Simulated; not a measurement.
**The perfect (7,0) C nanotube**

Wanted: the relaxed geometry and the bands of the (7,0) C nanotube.

Program: an electronic-structure code. Level of theory: DFT PBE, plane waves, PAW; relaxation of a wire's period, in the first sound run; inputs show where later runs differ. Results are calculated unless marked as measured.

### 1. The starting structure

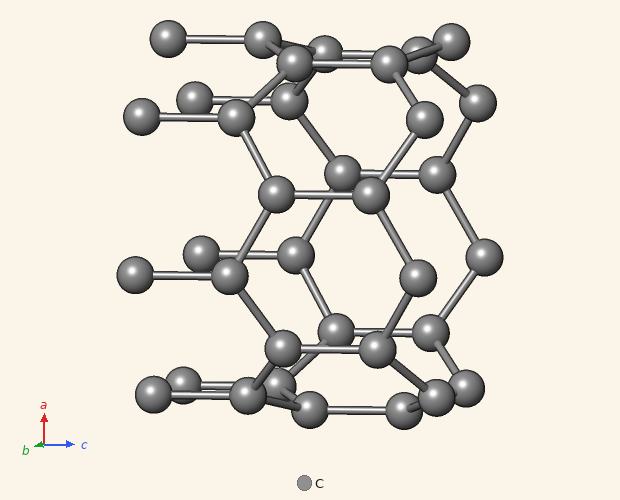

The cell as given, from the side, with the c axis across the page (carbon grey). Some periodic images of atoms are drawn too.

The cell holds 28 atoms: 28 C. Its edges and angles: a = 12.280 Å, b = 12.143 Å, c = 4.260 Å, α = 90.0°, β = 90.0°, γ = 90.0°. Vacuum lies along a and b. The structure's axis is c.

### 2. Relaxing the period

Band widths follow the bond lengths, so the wire is relaxed first. The atoms and the third cell vector are free; the box across stays fixed as vacuum. A Fermi-Dirac smearing is set since the result may be a metal. The pressure printed is a third of the stress's trace over the whole box, vacuum included; only the stress along the axis is relaxed.

Contents of input.yaml:

```yaml
crystal:
  lattice:
    - [12.28, 0.0, 0.0]
    - [0.0, 12.143, 0.0]
    - [0.0, 0.0, 4.26]
  atoms:
    - { symbol: C, position: [0.298970331, 0.597899308, 0.0] }
    - { symbol: C, position: [0.298970331, 0.402084957, 0.0] }
    - { symbol: C, position: [0.450356187, 0.719987559, 0.0] }
    - { symbol: C, position: [0.450356187, 0.279996706, 0.0] }
    - { symbol: C, position: [0.639131261, 0.676414767, 0.0] }
    - { symbol: C, position: [0.639131261, 0.323569498, 0.0] }
    - { symbol: C, position: [0.723144073, 0.499992133, 0.0] }
    - { symbol: C, position: [0.298970331, 0.597899308, 0.333333333] }
    - { symbol: C, position: [0.298970331, 0.402084957, 0.333333333] }
    - { symbol: C, position: [0.450356187, 0.719987559, 0.333333333] }
    - { symbol: C, position: [0.450356187, 0.279996706, 0.333333333] }
    - { symbol: C, position: [0.639131261, 0.676414767, 0.333333333] }
    - { symbol: C, position: [0.639131261, 0.323569498, 0.333333333] }
    - { symbol: C, position: [0.723144073, 0.499992133, 0.333333333] }
    - { symbol: C, position: [0.276872964, 0.499992133, 0.5] }
    - { symbol: C, position: [0.360885776, 0.676414767, 0.5] }
    - { symbol: C, position: [0.360885776, 0.323569498, 0.5] }
    - { symbol: C, position: [0.549660851, 0.719987559, 0.5] }
    - { symbol: C, position: [0.549660851, 0.279996706, 0.5] }
    - { symbol: C, position: [0.701046707, 0.597899308, 0.5] }
    - { symbol: C, position: [0.701046707, 0.402084957, 0.5] }
    - { symbol: C, position: [0.276872964, 0.499992133, 0.833333333] }
    - { symbol: C, position: [0.360885776, 0.676414767, 0.833333333] }
    - { symbol: C, position: [0.360885776, 0.323569498, 0.833333333] }
    - { symbol: C, position: [0.549660851, 0.719987559, 0.833333333] }
    - { symbol: C, position: [0.549660851, 0.279996706, 0.833333333] }
    - { symbol: C, position: [0.701046707, 0.597899308, 0.833333333] }
    - { symbol: C, position: [0.701046707, 0.402084957, 0.833333333] }
kpoints:
  mp_grid: { grid: [1, 1, 19] }
scf:
  occupations: { method: fermi_dirac, width: 0.05 }
hamiltonian:
  xc: pbe
relax:
  cell: { fix: [a, b, alpha, beta, gamma] }
  max_steps: 45
  f_tol: 0.03
```

Started as:

```sh
$ dft run input.yaml --threads 4 --pin off --max-ram 16384MiB --backend cpu --events-out ev --progress --plain --runs-dir out
```

Numbers of over 12 decimals in the logs are rounded to 6 here.

Log:

```text
Engine: dft, aarch64-unknown-linux-gnu
Pseudopotentials: kind: paw
Pseudopotential: C, paw, valence charge 4, recommended cutoff 420 eV (normal), C.paw
Functional definition: PBE
  parameter kappa = 0.804
  parameter beta = 0.066725
  exchange = pbe_x(kappa = kappa, mu = beta*pi^2/3)
  correlation = pbe_c(beta = beta)
Crystal: 28 atoms, lattice volume = 635.234 Å³
Basis set: ecut = 420 eV, 12407 PW (Γ), exchange–correlation on 180×180×60 points (8 copies of the dense FFT grid, shifted against one another)
Bands: 84, of which v1, the nominal top of the filled ones, is band 56 counted from 1 (55 counted from 0)
Symmetry: 8 space group operations
Space group: Pmma (ITA 51), of the structure as read, at distance tolerance 8.6e-5 Å
k-points: 10 of 19
Non-local potential: C, projectors of the file, l = 0: 2, l = 1: 2, l = 2: 1
PAW form: soft (Blöchl's): semilocal exchange-correlation on the pseudo side does not see the compensation charge
PAW one-centre angular grid: C, 110 points (default); XC on 64 Gauss nodes
Initial density: superposition of atomic densities (neutral atoms: chi_scale 0, normalization atom), corrected by the library's trained network
Initial wavefunctions: pseudopotential atomic-orbital guess
Functional: x = pbe(κ = 0.804, μ = 0.219515), c = pbe(β = 0.066725)
SCF iter   1: F=—  HF=-7018.686334 eV  |F-HF|=—  |Δ(HF+E_count)|=         —  Δρ=3.71e-3  dr2=5.26e-2  ethr=1.77e-3  ⟨swp⟩=13.1  Hψ=6200  notcnv=0  defer=88
preconditioner: auto → Resta (q_TF=auto, 2.043 Å⁻¹)  ε∞=2.2  [insulator: Δε(μ)=0.479 eV  Ē_g=14.262 eV  σ=0.050 eV  W_gap=0.98  n_scr=86 (ndim 8)  ℏωp=15.6 eV  f_vac=0.580  D(μ)=0.05/eV (n_scr^D=0)  ε∞_Penn≈2.2  vacuum switching on, ρ_ref=1.5e-2 e/Å³]
SCF iter   2: F=—  HF=-7018.719022 eV  |F-HF|=—  |Δ(HF+E_count)|=   3.27e-2  Δρ=2.00e-3  dr2=1.69e-2  ethr=4.70e-5  ⟨swp⟩=2.0  Hψ=1217  notcnv=0  defer=148
SCF iter   3: F=—  HF=-7018.732466 eV  |F-HF|=—  |Δ(HF+E_count)|=   1.34e-2  Δρ=1.62e-4  dr2=1.32e-4  ethr=1.51e-5  ⟨swp⟩=2.9  Hψ=1153  notcnv=0  defer=148
SCF iter   4: F=—  HF=-7018.732602 eV  |F-HF|=—  |Δ(HF+E_count)|=   1.36e-4  Δρ=4.09e-5  dr2=1.72e-5  ethr=1.18e-7  ⟨swp⟩=2.0  Hψ=1202  notcnv=0  defer=148
SCF iter   5: F=—  HF=-7018.733049 eV  |F-HF|=—  |Δ(HF+E_count)|=   4.47e-4  Δρ=1.85e-5  dr2=4.15e-6  ethr=1.54e-8  ⟨swp⟩=2.0  Hψ=1171  notcnv=0  defer=153
SCF iter   6: F=—  HF=-7018.733048 eV  |F-HF|=—  |Δ(HF+E_count)|=   7.83e-7  Δρ=5.54e-6  dr2=4.45e-7  ethr=3.70e-9  ⟨swp⟩=2.0  Hψ=1094  notcnv=0  defer=153
SCF iter   7: F=-7018.733048 eV  HF=-7018.733048 eV  |F-HF|=1.32e-8  |Δ(HF+E_count)|=   6.29e-8  Δρ=2.27e-6  dr2=3.94e-8  ethr=8.93e-11  ⟨swp⟩=5.0  Hψ=2631  notcnv=0
SCF 1 converged in 7 iterations: F = -7018.733048 eV  dr2 = 3.94e-8
  greatest PAW one-centre occupation: 0.676 electrons in one spin orbital (limit 2), on the C atom at site 21 (counted from 0), in its partial waves of l = 0
relax step   1: F+E_penalty+E_count = -7018.73304785 eV  Δ(F+E_penalty+E_count) = +0.000e0 eV  max|allowed force component| = 4.556e-1 eV/Å  Δτ_max = 0.0000 Å  P = +3.637 GPa  Ω = 635.234 Å³  fix = [a, b, alpha, beta, gamma]  reactions: a +4.365, b +4.366 GPa  (7 SCF iters, dr2 threshold 1.00e-7 eV, accepted)
Crystal: 28 atoms, lattice volume = 635.634 Å³
Basis set: ecut = 420 eV, 12415 PW (Γ), exchange–correlation on 180×180×60 points (8 copies of the dense FFT grid, shifted against one another)
Initial density: handed on by an earlier stage of this run
Initial wavefunctions: those handed on with the density
iter 1 solved again at ethr=4.71e-4 eV; its pass at ethr=3.10e-3 eV (dr2=5.27e-1 eV) is discarded
SCF iter   1: F=—  HF=-7019.206988 eV  |F-HF|=—  |Δ(HF+E_count)|=         —  Δρ=9.58e-3  dr2=5.12e-1  ethr=4.71e-4  ⟨swp⟩=5.2  Hψ=3746  notcnv=0
preconditioner: auto → Resta (q_TF=auto, 2.043 Å⁻¹)  ε∞=2.2  [insulator: Δε(μ)=0.252 eV  Ē_g=13.976 eV  σ=0.050 eV  W_gap=0.85  n_scr=86 (ndim 8)  ℏωp=15.6 eV  f_vac=0.578  D(μ)=0.45/eV (n_scr^D=0)  ε∞_Penn≈2.2  vacuum switching on, ρ_ref=1.4e-2 e/Å³]
SCF iter   2: F=—  HF=-7019.063723 eV  |F-HF|=—  |Δ(HF+E_count)|=   1.43e-1  Δρ=3.57e-3  dr2=3.61e-2  ethr=4.57e-4  ⟨swp⟩=3.6  Hψ=1759  notcnv=0  defer=7
SCF iter   3: F=—  HF=-7019.056289 eV  |F-HF|=—  |Δ(HF+E_count)|=   7.43e-3  Δρ=1.17e-3  dr2=5.07e-3  ethr=3.23e-5  ⟨swp⟩=2.3  Hψ=1292  notcnv=0  defer=22
SCF iter   4: F=—  HF=-7019.055366 eV  |F-HF|=—  |Δ(HF+E_count)|=   9.23e-4  Δρ=7.92e-5  dr2=3.52e-5  ethr=4.53e-6  ⟨swp⟩=2.0  Hψ=1105  notcnv=0  defer=22
SCF iter   5: F=—  HF=-7019.055807 eV  |F-HF|=—  |Δ(HF+E_count)|=   4.41e-4  Δρ=1.72e-5  dr2=3.48e-6  ethr=2.50e-9  ⟨swp⟩=5.0  Hψ=3078  notcnv=0
SCF iter   6: F=-7019.055805 eV  HF=-7019.055807 eV  |F-HF|=1.99e-6  |Δ(HF+E_count)|=   1.49e-7  Δρ=1.05e-5  dr2=2.21e-6  ethr=2.50e-9  ⟨swp⟩=5.0  Hψ=2518  notcnv=0
SCF 2 converged in 6 iterations: F = -7019.055805 eV  dr2 = 2.21e-6
  greatest PAW one-centre occupation: 0.671 electrons in one spin orbital (limit 2), on the C atom at site 23 (counted from 0), in its partial waves of l = 0
relax step   2: F+E_penalty+E_count = -7019.05580477 eV  Δ(F+E_penalty+E_count) = -3.228e-1 eV  max|allowed force component| = 3.116e-1 eV/Å  Δτ_max = 0.0396 Å  P = +1.185 GPa  Ω = 635.634 Å³  energy of the carried Pulay correction = -5.288e-4 eV  fix = [a, b, alpha, beta, gamma]  reactions: a +1.345, b +1.345 GPa  (6 SCF iters, dr2 threshold 2.80e-6 eV, accepted)
Crystal: 28 atoms, lattice volume = 636.682 Å³
iter 1 solved again at ethr=7.34e-5 eV; its pass at ethr=3.10e-3 eV (dr2=8.23e-2 eV) is discarded
SCF iter   1: F=—  HF=-7019.124189 eV  |F-HF|=—  |Δ(HF+E_count)|=         —  Δρ=3.87e-3  dr2=8.68e-2  ethr=7.34e-5  ⟨swp⟩=3.9  Hψ=3272  notcnv=0
preconditioner: auto → Resta (q_TF=auto, 2.042 Å⁻¹)  ε∞=2.2  [insulator: Δε(μ)=0.204 eV  Ē_g=13.961 eV  σ=0.050 eV  W_gap=0.76  n_scr=86 (ndim 8)  ℏωp=15.6 eV  f_vac=0.575  D(μ)=0.66/eV (n_scr^D=0)  ε∞_Penn≈2.2  vacuum switching on, ρ_ref=1.4e-2 e/Å³]
SCF iter   2: F=—  HF=-7019.099412 eV  |F-HF|=—  |Δ(HF+E_count)|=   2.48e-2  Δρ=1.45e-3  dr2=6.31e-3  ethr=7.34e-5  ⟨swp⟩=2.5  Hψ=1412  notcnv=0  defer=10
SCF iter   3: F=—  HF=-7019.097977 eV  |F-HF|=—  |Δ(HF+E_count)|=   1.43e-3  Δρ=4.53e-4  dr2=7.87e-4  ethr=5.64e-6  ⟨swp⟩=2.8  Hψ=1364  notcnv=0  defer=10
SCF iter   4: F=—  HF=-7019.098249 eV  |F-HF|=—  |Δ(HF+E_count)|=   2.72e-4  Δρ=4.06e-5  dr2=2.81e-5  ethr=7.03e-7  ⟨swp⟩=2.0  Hψ=1059  notcnv=0  defer=10
SCF iter   5: F=—  HF=-7019.098251 eV  |F-HF|=—  |Δ(HF+E_count)|=   2.17e-6  Δρ=2.96e-5  dr2=1.79e-5  ethr=2.50e-9  ⟨swp⟩=5.0  Hψ=2967  notcnv=0
[...]
relax step   4: F+E_penalty+E_count = -7019.10065532 eV  Δ(F+E_penalty+E_count) = -2.407e-3 eV  max|allowed force component| = 9.576e-3 eV/Å  Δτ_max = 0.0017 Å  P = +0.011 GPa  Ω = 636.608 Å³  energy of the carried Pulay correction = -1.816e-3 eV  fix = [a, b, alpha, beta, gamma]  reactions: a -0.008, b -0.006 GPa  (5 SCF iters, dr2 threshold 9.89e-7 eV, accepted)
Initial wavefunctions: pseudopotential atomic-orbital guess (no wavefunctions were taken with the density)
iter 1 solved again at ethr=8.89e-7 eV; its pass at ethr=3.10e-3 eV (dr2=9.96e-4 eV) is discarded
SCF iter   1: F=—  HF=-7019.101903 eV  |F-HF|=—  |Δ(HF+E_count)|=         —  Δρ=1.14e-5  dr2=3.08e-7  ethr=8.89e-7  ⟨swp⟩=9.2  Hψ=8735  notcnv=0  defer=15
eigensolver tolerance schedule: the retry pair's looser diagonalisation over-reported the residual by 3235.70 of it (diagonalisation noise at 12.93 of the residual, at the tolerance the schedule requests for it); recorded, not acted on — ethr = c·dr2/N_el stays at c = 1.0e-1
preconditioner: auto → Resta (q_TF=auto, 2.042 Å⁻¹)  ε∞=2.2  [insulator: Δε(μ)=0.194 eV  Ē_g=14.003 eV  σ=0.050 eV  W_gap=0.74  n_scr=86 (ndim 8)  ℏωp=15.6 eV  f_vac=0.575  D(μ)=0.72/eV (n_scr^D=0)  ε∞_Penn≈2.2  vacuum switching on, ρ_ref=1.4e-2 e/Å³]
SCF iter   2: F=—  HF=-7019.102367 eV  |F-HF|=—  |Δ(HF+E_count)|=   4.64e-4  Δρ=5.78e-6  dr2=8.90e-8  ethr=2.75e-10  ⟨swp⟩=3.5  Hψ=2222  notcnv=0  defer=11
SCF iter   3: F=—  HF=-7019.102374 eV  |F-HF|=—  |Δ(HF+E_count)|=   7.13e-6  Δρ=3.19e-6  dr2=2.32e-8  ethr=7.94e-11  ⟨swp⟩=2.4  Hψ=995  notcnv=0  defer=11
SCF iter   4: F=—  HF=-7019.102377 eV  |F-HF|=—  |Δ(HF+E_count)|=   3.17e-6  Δρ=7.91e-7  dr2=3.96e-9  ethr=2.07e-11  ⟨swp⟩=3.1  Hψ=1182  notcnv=0  defer=11
SCF iter   5: F=—  HF=-7019.102377 eV  |F-HF|=—  |Δ(HF+E_count)|=   1.43e-7  Δρ=2.42e-7  dr2=3.93e-10  ethr=3.54e-12  ⟨swp⟩=2.5  Hψ=1177  notcnv=0  defer=11
SCF iter   6: F=-7019.102377 eV  HF=-7019.102377 eV  |F-HF|=1.79e-9  |Δ(HF+E_count)|=   1.86e-9  Δρ=7.62e-8  dr2=1.86e-11  ethr=1.00e-12  ⟨swp⟩=4.0  Hψ=2468  notcnv=0
SCF 5 converged in 6 iterations: F = -7019.102377 eV  dr2 = 1.86e-11
relax step   5: F+E_penalty+E_count = -7019.10237732 eV  Δ(F+E_penalty+E_count) = -1.722e-3 eV  max|allowed force component| = 9.581e-3 eV/Å  Δτ_max = 0.0000 Å  P = +0.019 GPa  Ω = 636.608 Å³  fix = [a, b, alpha, beta, gamma]  reactions: a +0.001, b +0.010 GPa  stress off target by 4.52e-2 GPa on what of the cell is left free  SCF on the basis re-selected at this cell (its energy is not comparable with the rows above)  (6 SCF iters)
basis re-selected at this cell: Δ(F+E_penalty+E_count) = -1.722e-3 eV, ΔP = +0.007 GPa vs the last step (what re-selecting the basis moved, of the pressure what is left beyond the Pulay correction that the steps carried, after the strain that the cell walked since its last selection, with what the two solves' SCF thresholds leave and, on support functions, any second-order correction that the steps lacked; it is no m [...]
SCF converged after 6 iterations
Free energy (F): -7019.102377 eV
Harris-Foulkes:  -7019.102377 eV  (|F-HF|=1.79e-9)
Internal energy: -7019.095748 eV  (E = F + TS)
E sigma→0 (E₀):  -7019.099063 eV
Entropy (-TS):   -0.006629 eV (-0.237 meV/atom)
Fermi energy:    -0.245976 eV
--- Per-component energies (eV) ---
  E_band       = -1018.222732
  E_kinetic    = 2538.082088
  E_local      = -22775.693025  (includes V_loc(G=0)·N_el)
  E_nonlocal   = 762.665413
  E_hartree    = 10152.397505
  E_xc         = -1340.152107
  E_vxc        = -1658.915390  (∫ρ·V_xc dr)
  E_paw        = -2780.552134  (= ΣΔE_a)
  E_vpaw       = -189.156915  (= ΣTr[D̂ρ^β])
  E_aug_tail   = 0.000200  (compensation charges beyond the density's cutoff)
  E_ewald      = 6424.156313
  E_smearing   = -0.006629  (= −TS)
  E_closure    = -0.000000  (closes the sum)
  Σ components = -7019.102377   (vs F -7019.102377, Δ=0.00e0)
--- Forces (eV/Å), atoms counted from 1 ---
  atom   1  C     -0.00049135     0.00040796    -0.00958098
  atom   2  C     -0.00049135    -0.00040796    -0.00958098
  atom   3  C     -0.00008080     0.00073526    -0.00916595
  atom   4  C     -0.00008080    -0.00073526    -0.00916595
  atom   5  C      0.00022390     0.00055984    -0.00925113
  atom   6  C      0.00022390    -0.00055984    -0.00925113
  atom   7  C      0.00078639     0.00000000    -0.00920080
  atom   8  C     -0.00049135     0.00040796     0.00958098
  atom   9  C     -0.00049135    -0.00040796     0.00958098
  atom  10  C     -0.00008080     0.00073526     0.00916595
  atom  11  C     -0.00008080    -0.00073526     0.00916595
  atom  12  C      0.00022390     0.00055984     0.00925113
  atom  13  C      0.00022390    -0.00055984     0.00925113
  atom  14  C      0.00078639     0.00000000     0.00920080
  atom  15  C     -0.00078639     0.00000000    -0.00920080
  atom  16  C     -0.00022390     0.00055984    -0.00925113
  atom  17  C     -0.00022390    -0.00055984    -0.00925113
  atom  18  C      0.00008080     0.00073526    -0.00916595
  atom  19  C      0.00008080    -0.00073526    -0.00916595
  atom  20  C      0.00049135     0.00040796    -0.00958098
  atom  21  C      0.00049135    -0.00040796    -0.00958098
  atom  22  C     -0.00078639    -0.00000000     0.00920080
  atom  23  C     -0.00022390     0.00055984     0.00925113
  atom  24  C     -0.00022390    -0.00055984     0.00925113
  atom  25  C      0.00008080     0.00073526     0.00916595
  atom  26  C      0.00008080    -0.00073526     0.00916595
  atom  27  C      0.00049135     0.00040796     0.00958098
  atom  28  C      0.00049135    -0.00040796     0.00958098
  max |Σ_I F_I| component: 3.47e-18 eV/Å
--- Stress (GPa, compression-positive) ---
        0.001149       0.000000      -0.000000
        0.000000       0.010295       0.000000
       -0.000000       0.000000       0.045199
  P = ⅓ Tr σ = 0.0189 GPa (0.189 kbar)
--- Relaxed structure (4 steps of the walk, 4 accepted, 1 SCFs on fresh bases) ---
  F+E_penalty+E_count = -7019.10237732 eV   max|allowed force component| = 9.581e-3 eV/Å   (the final SCF, on the basis selected at the relaxed cell)
  cell:  # Å, volume = 636.6079 Å³
    - [12.28, 0.0, 0.0]
    - [0.0, 12.143, 0.0]
    - [0.0, 0.0, 4.269212]
  atoms:
    - { symbol: C, position: [0.294836, 0.599906, 0.000547237] }
    - { symbol: C, position: [0.294836, 0.400078, 0.000547237] }
    - { symbol: C, position: [0.449335, 0.724501, 0.000543399] }
    - { symbol: C, position: [0.449335, 0.275483, 0.000543399] }
    - { symbol: C, position: [0.641980, 0.680021, 0.000538234] }
    - { symbol: C, position: [0.641980, 0.319963, 0.000538234] }
    - { symbol: C, position: [0.727744, 0.499992, 0.000539212] }
    - { symbol: C, position: [0.294836, 0.599906, 0.332786] }
    - { symbol: C, position: [0.294836, 0.400078, 0.332786] }
    - { symbol: C, position: [0.449335, 0.724501, 0.332790] }
    - { symbol: C, position: [0.449335, 0.275483, 0.332790] }
    - { symbol: C, position: [0.641980, 0.680021, 0.332795] }
    - { symbol: C, position: [0.641980, 0.319963, 0.332795] }
    - { symbol: C, position: [0.727744, 0.499992, 0.332794] }
    - { symbol: C, position: [0.272273, 0.499992, 0.500539] }
    - { symbol: C, position: [0.358037, 0.680021, 0.500538] }
    - { symbol: C, position: [0.358037, 0.319963, 0.500538] }
    - { symbol: C, position: [0.550682, 0.724501, 0.500543] }
    - { symbol: C, position: [0.550682, 0.275483, 0.500543] }
    - { symbol: C, position: [0.705181, 0.599906, 0.500547] }
    - { symbol: C, position: [0.705181, 0.400078, 0.500547] }
    - { symbol: C, position: [0.272273, 0.499992, 0.832794] }
    - { symbol: C, position: [0.358037, 0.680021, 0.832795] }
    - { symbol: C, position: [0.358037, 0.319963, 0.832795] }
    - { symbol: C, position: [0.550682, 0.724501, 0.832790] }
    - { symbol: C, position: [0.550682, 0.275483, 0.832790] }
    - { symbol: C, position: [0.705181, 0.599906, 0.832786] }
    - { symbol: C, position: [0.705181, 0.400078, 0.832786] }
```

Wall time 56 s (4 threads of Arm Neoverse V1, shared host); peak memory 1.7 GiB.

Step by step:

```tsv
step	energy less that of the first step (eV)	largest force component (eV/Å)	pressure (GPa)	volume (Å³)
1	0.0000	0.4556	3.64	635.23
2	-0.3228	0.3116	1.19	635.63
3	-0.3652	0.1258	0.04	636.68
4	-0.3676	0.0096	0.01	636.61
5*	-0.3693	0.0096	0.02	636.61
```

Relaxation steps marked * repeat the geometry before them on a plane-wave basis chosen anew for their cell, so energy and pressure can jump there.

The run keeps the 8 symmetry operations that it works with, so distortions that break them were not tested.

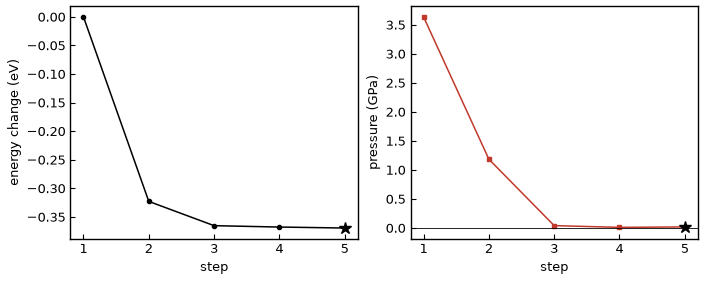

Energy and pressure along the relaxation. Stars mark steps on a basis chosen anew.

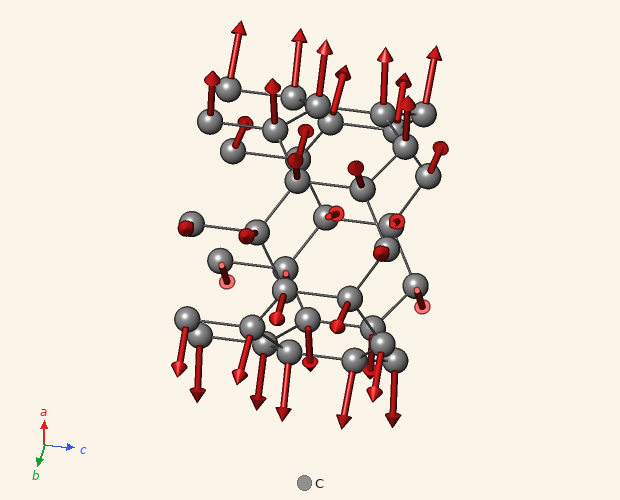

Displacements in the relaxation, exaggerated, measured against the changing cell; the longest in the cell stands for 0.06 Å. Some periodic images of atoms are drawn too.

```tsv
cell as run	before	after	change
c (Å)	4.260	4.269	+0.2 %
```

The atoms that moved most (Å, along periodic axes as changes of fractional coordinates times the final cell, across vacuum about the mean position):

```tsv
atom	dx	dy	dz	length
C7	0.056	0.000	0.002	0.057
C14	0.056	0.000	-0.002	0.057
C22	-0.056	0.000	-0.002	0.057
C15	-0.056	0.000	0.002	0.057
C8	-0.051	0.024	-0.002	0.056
C1	-0.051	0.024	0.002	0.056
C2	-0.051	-0.024	0.002	0.056
C9	-0.051	-0.024	-0.002	0.056
```

This step gave:

```yaml
energy_at_zero_smearing: -7019.0991 eV
cell_length_along_the_wire: 4.269 Å
```

The cell's length comes to 4.269 Å with spin left out.

(Part 1 of 3 ends here.)

[Logs are printed without paths, hosts, clocks, repeated set-up lines and the standing remarks that a program may print on its own settings, such as how far it seeks lower states.]

[Hosts, paths, dates, database ids (printed as entryN), source tags and the programs' standing remarks are cut or masked in the printed files.]
